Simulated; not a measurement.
# What other settings do to the phonons of Cu(111) slab, 5 layers

Which inputs matter for the phonons of Cu(111) slab, 5 layers, and which break the run?

Calculated with an electronic-structure code; DFT PBEsol, scalar-relativistic, plane waves, PAW; PAW set soft_1.

### Step 1. Set-up

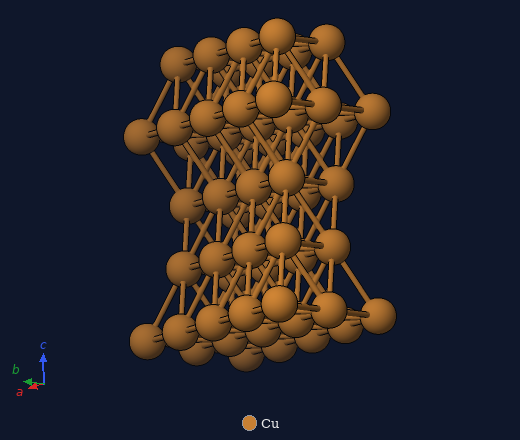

The starting structure, seen from a free direction (copper orange). 4×2×1 cells are drawn. Some periodic images of atoms are drawn too.

The cell holds 5 atoms: 5 Cu. Its edges and angles: a = 2.491 Å, b = 2.491 Å, c = 40.474 Å, α = 90.0°, β = 90.0°, γ = 120.0°. It derives from Cu. Vacuum lies along c.

Structure file:

```cif
data_structure
_symmetry_space_group_name_H-M 'P 1'
_symmetry_Int_Tables_number 1
_cell_length_a 2.4911
_cell_length_b 2.4911
_cell_length_c 40.4739
_cell_angle_alpha 90.000
_cell_angle_beta 90.000
_cell_angle_gamma 120.000
_cell_volume 217.52
loop_
_atom_site_label
_atom_site_type_symbol
_atom_site_fract_x
_atom_site_fract_y
_atom_site_fract_z
_atom_site_occupancy
Cu1 Cu 0.00000 0.00000 0.16172 1
Cu2 Cu 0.33333 0.66667 0.21263 1
Cu3 Cu 0.66667 0.33333 0.26359 1
Cu4 Cu 0.00000 0.00000 0.31455 1
Cu5 Cu 0.33333 0.66667 0.36546 1
```

### Step 2. Linear response at the zone centre

The cell comes from relaxations at this level that are not shown. The zone centre comes first: it holds the modes that light can see, as far as symmetry allows. No field response is asked, since the mesh shows no gap.

The input, input.yaml:

```yaml
crystal:
  lattice:
    - [2.4911310845, 0.0, 0.0]
    - [-1.2455655423, 2.1573828034, 0.0]
    - [0.0, 0.0, 40.4738797846]
  atoms:
    - { symbol: Cu, position: [0.0, 0.0, 0.1617178024] }
    - { symbol: Cu, position: [0.3333333333, 0.6666666667, 0.2126290969] }
    - { symbol: Cu, position: [0.6666666667, 0.3333333333, 0.2635890124] }
    - { symbol: Cu, position: [0.0, 0.0, 0.3145489279] }
    - { symbol: Cu, position: [0.3333333333, 0.6666666667, 0.3654602224] }
  periodic: [true, true, false]
kpoints:
  mp_grid: { grid: [18, 18, 1] }
hamiltonian:
  xc: pbesol
  pseudopotentials: { kind: paw, paw: { folder: soft_1 }, xc_functional: pbe }
scf:
  occupations: { method: methfessel_paxton, width: 0.2 }
output:
  eigenvalues: true
phonons:
  method: dfpt
```

Launch:

```sh
$ dft run input.yaml --threads 4 --pin off --max-ram 16384MiB --backend cpu --events-out ev --progress --plain --runs-dir out
```

Numbers of over 12 decimals in the logs are rounded to 6 here.

Output:

```text
Warning: crystal.symmetry: narrowed to the stabiliser of the run's FFT grids — unitary ops 12 → 6. A phonons.method: dfpt run fills in the rows of the dynamical matrix that it does not solve by its symmetry operations, which is exact only for operations that map its FFT grids onto themselves: filled in by any other, the frequencies could depend on the order in which like atoms are typed, or, by more than the grids' own error, on where the crystal sits among the grids' points. Excluded: 6 operations. The run can therefore solve more perturbations, solve them on more k-points, or both, and cost more. [rest of the remark cut]
Engine: dft, aarch64-unknown-linux-gnu
Pseudopotentials: kind: paw
Pseudopotential: Cu, paw, valence charge 19, recommended cutoff 420 eV (normal), soft_1/Cu.paw
Functional definition: PBEsol
  exchange = pbesol_x
  correlation = pbesol_c
Crystal: 5 atoms, lattice volume = 217.520 Å³
Basis set: ecut = 420 eV, 4065 PW (Γ), exchange–correlation on 36×36×576 points (8 copies of the dense FFT grid, shifted against one another)
Bands: 57, of which v1, the nominal top of the filled ones, is band 48 counted from 1 (47 counted from 0)
Symmetry: 12 space group operations
k-points: 91 of 324 (irreducible under 2 space group operations, time reversal used)
Non-local potential: Cu, projectors of the file, l = 0: 3, l = 1: 2, l = 2: 3, l = 3: 1
PAW form: soft (Blöchl's): semilocal exchange-correlation on the pseudo side does not see the compensation charge
PAW frozen core: Cu, regenerated for the run's functional, and the local potential with it (the file was generated under x = pbe(κ = 0.804, μ = 0.219515), c = pbe(β = 0.066725))
PAW one-centre angular grid: Cu, 590 points (default); XC on 64 Gauss nodes
Initial density: superposition of atomic densities (neutral atoms: chi_scale 0, normalization atom)
Initial wavefunctions: pseudopotential atomic-orbital guess
Functional: x = pbesol(κ = 0.804, μ = 0.123457), c = pbesol(β = 0.046)
SCF iter   1: F=—  HF=-32947.960133 eV  |F-HF|=—  |Δ(HF+E_count)|=         —  Δρ=1.50e-1  dr2=2.88e1  ethr=3.10e-3  ⟨swp⟩=16.8  Hψ=37609  notcnv=0  defer=30
preconditioner: auto → LDOS  [metal: Δε(μ)=0.003 eV  Ē_g=8.018 eV  σ=0.200 eV  W_gap=0.01  n_scr=30 (ndim 8)  ℏωp=18.7 eV  f_vac=0.712  D(μ)=2.64/eV (n_scr^D=18)  β→1.0]
SCF iter   2: F=—  HF=-32978.119738 eV  |F-HF|=—  |Δ(HF+E_count)|=    3.02e1  S|Δr|=    0.00e0  Δρ=2.93e-1  dr2=1.02e2  ethr=3.10e-3  ⟨swp⟩=4.2  Hψ=18023  notcnv=0  defer=267  recentre
SCF iter   3: F=—  HF=-32943.141561 eV  |F-HF|=—  |Δ(HF+E_count)|=    3.50e1  S|Δr|=    0.00e0  Δρ=3.96e-2  dr2=2.38e0  ethr=3.10e-3  ⟨swp⟩=4.6  Hψ=16572  notcnv=0  defer=280
SCF iter   4: F=—  HF=-32942.837382 eV  |F-HF|=—  |Δ(HF+E_count)|=   3.04e-1  S|Δr|=    0.00e0  Δρ=1.55e-2  dr2=3.36e-1  ethr=2.51e-3  ⟨swp⟩=2.8  Hψ=10319  notcnv=0  defer=253
SCF iter   5: F=—  HF=-32942.768858 eV  |F-HF|=—  |Δ(HF+E_count)|=   6.85e-2  S|Δr|=    0.00e0  Δρ=5.50e-3  dr2=8.26e-2  ethr=3.54e-4  ⟨swp⟩=2.8  Hψ=10376  notcnv=0  defer=249
SCF iter   6: F=—  HF=-32942.768545 eV  |F-HF|=—  |Δ(HF+E_count)|=   3.13e-4  S|Δr|=    0.00e0  Δρ=2.00e-3  dr2=1.45e-2  ethr=8.70e-5  ⟨swp⟩=2.0  Hψ=7211  notcnv=0  defer=249
SCF iter   7: F=—  HF=-32942.769577 eV  |F-HF|=—  |Δ(HF+E_count)|=   1.03e-3  S|Δr|=    0.00e0  Δρ=4.45e-4  dr2=1.31e-3  ethr=1.52e-5  ⟨swp⟩=2.8  Hψ=8368  notcnv=0  defer=249
SCF iter   8: F=—  HF=-32942.769866 eV  |F-HF|=—  |Δ(HF+E_count)|=   2.89e-4  S|Δr|=    0.00e0  Δρ=3.23e-4  dr2=1.96e-4  ethr=1.38e-6  ⟨swp⟩=2.9  Hψ=9740  notcnv=0  defer=249
SCF iter   9: F=—  HF=-32942.769882 eV  |F-HF|=—  |Δ(HF+E_count)|=   1.60e-5  S|Δr|=    0.00e0  Δρ=1.63e-4  dr2=3.44e-5  ethr=2.06e-7  ⟨swp⟩=2.8  Hψ=9345  notcnv=0  defer=249
SCF iter  10: F=—  HF=-32942.769884 eV  |F-HF|=—  |Δ(HF+E_count)|=   1.67e-6  S|Δr|=    0.00e0  Δρ=3.02e-5  dr2=4.61e-6  ethr=3.62e-8  ⟨swp⟩=2.9  Hψ=9341  notcnv=0  defer=249
SCF iter  11: F=—  HF=-32942.769911 eV  |F-HF|=—  |Δ(HF+E_count)|=   2.75e-5  S|Δr|=    0.00e0  Δρ=4.18e-5  dr2=3.17e-6  ethr=4.85e-9  ⟨swp⟩=2.9  Hψ=9999  notcnv=0  defer=250
SCF iter  12: F=—  HF=-32942.769911 eV  |F-HF|=—  |Δ(HF+E_count)|=   3.78e-7  S|Δr|=    0.00e0  Δρ=1.18e-5  dr2=2.55e-7  ethr=3.33e-9  ⟨swp⟩=2.9  Hψ=8704  notcnv=0  defer=250
SCF iter  13: F=—  HF=-32942.769911 eV  |F-HF|=—  |Δ(HF+E_count)|=   4.13e-8  S|Δr|=    0.00e0  Δρ=2.18e-6  dr2=9.61e-9  ethr=2.69e-10  ⟨swp⟩=2.9  Hψ=9448  notcnv=0  defer=250
SCF iter  14: F=—  HF=-32942.769911 eV  |F-HF|=—  |Δ(HF+E_count)|=   3.58e-8  S|Δr|=    0.00e0  Δρ=1.30e-6  dr2=2.60e-9  ethr=1.01e-11  ⟨swp⟩=3.3  Hψ=11133  notcnv=0  defer=250
SCF iter  15: F=—  HF=-32942.769911 eV  |F-HF|=—  |Δ(HF+E_count)|=   3.81e-9  S|Δr|=    0.00e0  Δρ=3.75e-7  dr2=1.90e-10  ethr=2.74e-12  ⟨swp⟩=2.8  Hψ=9418  notcnv=0  defer=250
SCF iter  16: F=—  HF=-32942.769911 eV  |F-HF|=—  |Δ(HF+E_count)|=   5.43e-9  S|Δr|=    0.00e0  Δρ=3.17e-7  dr2=2.07e-10  ethr=1.00e-12  ⟨swp⟩=3.1  Hψ=9199  notcnv=0  defer=250
SCF iter  17: F=—  HF=-32942.769911 eV  |F-HF|=—  |Δ(HF+E_count)|=   2.12e-9  S|Δr|=    0.00e0  Δρ=1.49e-7  dr2=5.83e-11  ethr=1.00e-12  ⟨swp⟩=1.4  Hψ=5527  notcnv=0  defer=250
SCF iter  18: F=-32942.769911 eV  HF=-32942.769911 eV  |F-HF|=8.66e-10  |Δ(HF+E_count)|=  1.67e-10  S|Δr|=    0.00e0  Δρ=2.79e-8  dr2=1.61e-12  ethr=1.00e-12  ⟨swp⟩=20.3  Hψ=39688  notcnv=0
SCF 1 converged in 18 iterations: F = -32942.769911 eV  dr2 = 1.61e-12
  greatest PAW one-centre occupation: 1.000 electrons in one spin orbital (limit 2), on the Cu atom at site 4 (counted from 0), in its partial waves of l = 0
DFPT response loops at Γ: preconditioner auto → none (partly filled bands, converged f_vac=0.713); β = 0.50; Broyden in place of MSR1
SCF converged after 18 iterations
Stability not checked: this state was not tested for a lower state beside it, because cold or Methfessel-Paxton smearing, or corrected tetrahedra, fill the levels in a way that the test cannot read (fill_not_monotonic; see scf.lower_state_search)
Free energy (F): -32942.769911 eV
Harris-Foulkes:  -32942.769911 eV  (|F-HF|=8.66e-10)
Internal energy: -32942.764794 eV  (E = F + TS)
E sigma→0 (E₀):  -32942.768632 eV
Entropy (-TS):   -0.005117 eV (-1.023 meV/atom)
Fermi energy:    -4.992806 eV
--- Per-component energies (eV) ---
  E_band       = -3860.486885
  E_kinetic    = 1314.234619
  E_local      = -1045523.758186  (includes V_loc(G=0)·N_el)
  E_nonlocal   = 4457.343177
  E_hartree    = 520019.111888
  E_xc         = -343.616697
  E_vxc        = -445.340174  (∫ρ·V_xc dr)
  E_paw        = -8894.483140  (= ΣΔE_a)
  E_vpaw       = -3701.194986  (= ΣTr[D̂ρ^β])
  E_aug_tail   = 0.005032  (compensation charges beyond the density's cutoff)
  E_ewald      = 496027.367501
  E_core_change = 1.031013  (= ΣΔE_core)
  E_smearing   = -0.005117  (= −TS)
  E_closure    = -0.000000  (closes the sum)
  Σ components = -32942.769911   (vs F -32942.769911, Δ=0.00e0)
--- Band table (eV; the first three rows and the last of 91) ---
  k-point 0: bands = [... 44 lower, -6.9579, -6.7136, -6.7136, -6.6252, -6.6252, -6.1584, -5.5477, -0.5980 (-0.6001°), ... 5 higher]
  k-point 1: bands = [... 44 lower, -6.9397, -6.8767, -6.7359, -6.7142, -6.6238, -5.8807, -5.2191, -0.5215 (-0.5233°), ... 5 higher]
  k-point 2: bands = [... 44 lower, -7.0031, -6.9603, -6.7164, -6.6199, -6.5155, -5.3752, -4.5273, -0.2938 (-0.2951°), ... 5 higher]
  k-point 90: bands = [... 44 lower, -6.4995, -5.1063, -4.7315, -3.8467, -2.3531, -0.4005, 1.2770, 1.8786, ... 5 higher]
  ° read free of the cell's end (the report's vacuum.weakly_bound_levels)
--- Phonons (Γ-DFPT): 10 representative perturbations + reference, on 91 of 324 k-points (Σ response iterations 51) ---
  ASR residual: 1.108e-4 → 0.000e0 eV/Å²; symmetrization residual: 7.750e-5 eV/Å²
  The last average, over the group as it would stand without the narrowing to the FFT grids, took up to 1.309e-5 eV/Å² of the zone centre's force constants
  ASR residual per site (eV/Å²): 2.97e-5 7.82e-5 5.29e-5 1.11e-4 1.83e-5
  Γ frequencies (cm⁻¹): 0.00 0.00 0.00 36.89 36.89 68.82 68.82 89.30 96.96 96.96 115.94 115.94 160.21 217.28 255.67
  non-analytic LO–TO correction: not included (Born effective charges unavailable; polar crystals: no LO–TO splitting at Γ)
```

The job ended after 7.7 min (4 threads of Arm Neoverse V2, shared host; peak memory 3 GiB; 30 min of CPU time).

Numbers from this step:

```yaml
gap_on_the_k_mesh: 0 eV
sum_rule_residual_before_enforcement: 1.11e-4 eV/Å²
point_group: -3m
area_per_atom: 1.075 Å²
highest_optical_mode_at_the_zone_centre_no_lo_to_term: 255.7 cm⁻¹
lowest_optical_zone_centre_mode: 36.89 cm⁻¹
```

Patterns of degenerate modes are one choice out of their space. Modes at Γ:

```
mode  frequency (cm⁻¹)  symmetry
   1               0.0  acoustic
   2               0.0  acoustic
   3               0.0  acoustic
   4              36.9        Eg
   5              36.9        Eg
   6              68.8        Eu
   7              68.8        Eu
   8              89.3       A1g
   9              97.0        Eg
  10              97.0        Eg
  11             115.9        Eu
  12             115.9        Eu
  13             160.2       A2u
  14             217.3       A1g
  15             255.7       A2u
```

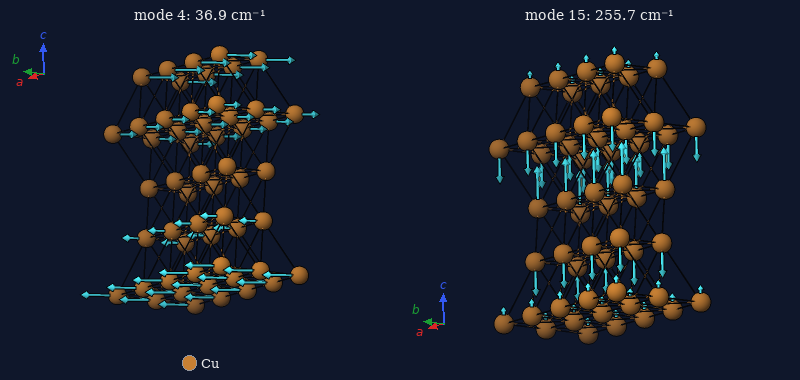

Displacement patterns of modes 4 and 15 at Γ; arrows are exaggerated. 4×2×1 cells are drawn. Some periodic images of atoms are drawn too.

Before it was imposed, the acoustic sum rule was missed by 1.1e-4 eV/Å². Small misses are needed for a sound result but don't prove that mesh and cutoff are converged. The lowest optical mode is real, 36.9 cm⁻¹.

### Step 3. Response at finite wavevector

Stability and thermal properties need the whole zone. Linear response on a 2×2×1 q mesh gives force constants as far as a supercell of that size would.

input.yaml: that of step 2 with these lines changed.

```diff
@@ -23 +23,10 @@
   method: dfpt
+  qmesh: [2, 2, 1]
+  temperatures: { t_max: 1000, t_step: 50 }
+  qpath:
+    path:
+      - [0.0, 0.0, 0.0]
+      - [0.5, 0.0, 0.0]
+      - [0.33333333, 0.33333333, 0.0]
+      - [0.0, 0.0, 0.0]
+    npoints: 10
```

Output:

```text
[...]
Crystal: 5 atoms, lattice volume = 217.520 Å³
Basis set: ecut = 420 eV, 4065 PW (Γ), exchange–correlation on 36×36×576 points (8 copies of the dense FFT grid, shifted against one another)
Bands: 57, of which v1, the nominal top of the filled ones, is band 48 counted from 1 (47 counted from 0)
Symmetry: 12 space group operations
k-points: 37 of 324 (irreducible under 6 space group operations, time reversal used)
[...]
SCF iter   1: F=—  HF=-32947.959612 eV  |F-HF|=—  |Δ(HF+E_count)|=         —  Δρ=1.50e-1  dr2=2.88e1  ethr=3.10e-3  ⟨swp⟩=16.6  Hψ=15188  notcnv=0  defer=11
[...]
SCF iter  18: F=-32942.769911 eV  HF=-32942.769911 eV  |F-HF|=6.91e-10  |Δ(HF+E_count)|=   3.43e-9  S|Δr|=    0.00e0  Δρ=4.84e-8  dr2=4.01e-12  ethr=1.00e-12  ⟨swp⟩=20.0  Hψ=16499  notcnv=0
SCF 1 converged in 18 iterations: F = -32942.769911 eV  dr2 = 4.01e-12
[...]
phonons: the bands overlap, so this run is a metal and interpolates without the dipole-dipole term. If the crystal is really an insulator or semiconductor, its LO-TO splitting is missing
NSCF: frozen V_eff on 37 k-points
WARN: eigensolver did not converge (k=16): 1 band(s) unlocked after 3 eigensolves, warm-restarted (20 sweeps on the last) at ethr=3.75e-12 eV (storage-precision floor; scheduled 1.00e-12 eV) (lowest unlocked band 56, counted from 0; max residual 1.51e-5 eV among the unlocked bands, 1.51e-5 eV over every band; other slots of this pass that fall short are told together in one closing line; warning suppressed until the next SCF loop or pass starts)
[...]
DFPT response loops at q = (0, 0, 0) (fractional): preconditioner auto → none (partly filled bands, converged f_vac=0.713); β = 0.50; Broyden in place of MSR1
[...]
SCF converged after 18 iterations
[...]
Free energy (F): -32942.769911 eV
[...]
Internal energy: -32942.764794 eV  (E = F + TS)
E sigma→0 (E₀):  -32942.768632 eV
Entropy (-TS):   -0.005117 eV (-1.023 meV/atom)
Fermi energy:    -4.992805 eV
[...]
--- Band table (eV; the first three rows and the last of 37) ---
  k-point 0: bands = [... 44 lower, -6.9579, -6.7136, -6.7136, -6.6252, -6.6252, -6.1584, -5.5477, -0.5980 (-0.6001°), ... 5 higher]
  k-point 1: bands = [... 44 lower, -6.9397, -6.8767, -6.7359, -6.7142, -6.6238, -5.8807, -5.2191, -0.5215 (-0.5233°), ... 5 higher]
  k-point 2: bands = [... 44 lower, -7.0031, -6.9603, -6.7164, -6.6199, -6.5155, -5.3752, -4.5273, -0.2938 (-0.2951°), ... 5 higher]
  k-point 36: bands = [... 44 lower, -6.6988, -1.3864, -1.3864, -1.1842, -0.9560, -0.3479, -0.3479, 0.6444, ... 5 higher]
  ° read free of the cell's end (the report's vacuum.weakly_bound_levels)
--- Phonons (Γ-DFPT): 10 representative perturbations + reference (Σ response iterations 49) ---
  ASR residual: 1.270e-4 → 0.000e0 eV/Å²; symmetrization residual: 1.511e-5 eV/Å²
[...]
ASR residual per site (eV/Å²): 1.23e-5 1.20e-4 1.27e-4 1.05e-4 3.97e-6
[...]
--- Phonons (arbitrary-q DFPT): 2 irreducible q on the 2×2×1 mesh ---
  q = [0.0000, 0.0000, 0.0000] (star 1, of the zone-centre solve; hermiticity 3.45e-6, symmetrization 8.24e-11, taken by the last average 8.23e-7): -0.00 0.00 0.00 36.89 36.89 68.83 68.83 89.30 96.96 96.96 115.94 115.94 160.21 217.28 255.67
  q = [0.0000, -0.5000, 0.0000] (star 3, 15 solved perturbations on 91 of 324 k-point pairs; hermiticity 5.11e-6, symmetrization 1.01e-9, taken by the last average 5.31e-7): 117.51 128.28 133.38 140.90 154.30 157.31 166.26 176.69 181.74 185.21 243.90 244.90 264.19 266.37 273.68
  sum rule: each row above includes the acoustic sum rule's correction from the zone centre's row sums; it moved no ω² by more than (0.74 cm⁻¹)²
  mesh force constants: q→R imaginary residual 1.23e-17; ASR residual 1.270e-4 → 0.000e0 eV/Å²; symmetrization residual 7.105e-15 eV/Å²
  interpolated dispersion: 31 rows × 15 modes
  density of states and harmonic sums: on the 28×28×1 q-mesh, interpolated from the force constants of a 2×2×1 supercell (no non-analytic term)
  largest difference from the sums on the solved wave vectors: F 8.22e-2 eV, S 1.46e-4 and C_V 6.43e-5 eV/K
  zero-point energy: 0.159179 eV/cell   skipped modes (ω ≤ 0): 3   left out of the sums: 2.55e-4 of the cell's modes: C_V's classical limit lies that fraction below 3 k_B per atom; for a crystal, a wire or a layer, F and S can be off by more, and a phonons.interpolated_qmesh denser along its periods is the remedy for the sampling
```

Elapsed: 13 min, on 4 threads; peak memory 2.8 GiB; 50 min of CPU time.

This step gave:

* sum-rule residual before enforcement: 1.27e-4 eV/Å²
* lowest mode on the q mesh (acoustic modes at Γ apart): 36.89 cm⁻¹
* highest frequency at a solved wavevector (no LO-TO term at Γ): 273.7 cm⁻¹

Frequencies (cm⁻¹) solved at each irreducible wavevector; negative means imaginary. Frequencies by wavevector, by row:

```
q in reciprocal lattice units  star  mode 1  mode 2  mode 3  mode 4  mode 13  mode 14  mode 15
                        0 0 0     1       0       0       0    36.9    160.2    217.3    255.7
                     0 -0.5 0     3   117.5   128.3   133.4   140.9    264.2    266.4    273.7
```

Symmetry leaves 2 wavevectors to solve. The lowest mode among them, the acoustic zeros apart, lies at Γ and is real, 36.9 cm⁻¹.

### Step 4. Test: finite displacements in a 5×5×3 supercell

The change under test: finite displacements in a 5×5×3 supercell. Against the base run the input also has a cap on SCF iterations.

This step: DFT PBEsol, scalar-relativistic, plane waves, PAW.

input.yaml: that of step 3 with these lines changed.

```diff
@@ -19,2 +19,3 @@
   occupations: { method: methfessel_paxton, width: 0.2 }
+  max_iter: 100
 output:
@@ -22,4 +23,4 @@
 phonons:
-  method: dfpt
-  qmesh: [2, 2, 1]
+  method: fd
+  supercell: [5, 5, 3]
   temperatures: { t_max: 1000, t_step: 50 }
```

Output:

```text
Error: 2 input errors — fix all and re-run
  1. invalid value for `phonons.supercell`: axis 0: the count 5 must divide kpoints.mp_grid.grid dimension 18 — the displaced supercells solve the k-mesh folded onto them, whose points must be the deck's own; the next dimension that the batch's repeats divide is 20
  2. invalid value for `phonons.supercell`: axis 1: the count 5 must divide kpoints.mp_grid.grid dimension 18 — the displaced supercells solve the k-mesh folded onto them, whose points must be the deck's own; the next dimension that the batch's repeats divide is 20
```

Elapsed: 0.02 s, on 4 threads; peak memory 0.033 GiB.

The input was rejected at the start.

The program's message: “Error: 2 input errors — fix all and re-run
  1. invalid value for `phonons.supercell`: axis 0: the count 5 must divide kpoints.mp_grid.grid dimension 18 — the displaced supercells solve the k-mesh fol …”

The fault put into the input: a supercell that doesn't divide the k mesh.

(Continued in part 2 of 2.)

[Logs are printed without paths, hosts, clocks, repeated set-up lines and the standing remarks that a program may print on its own settings, such as how far it seeks lower states.]

[Hosts, paths, dates, database ids (printed as entryN), source tags and the programs' standing remarks are cut or masked in the printed files.]
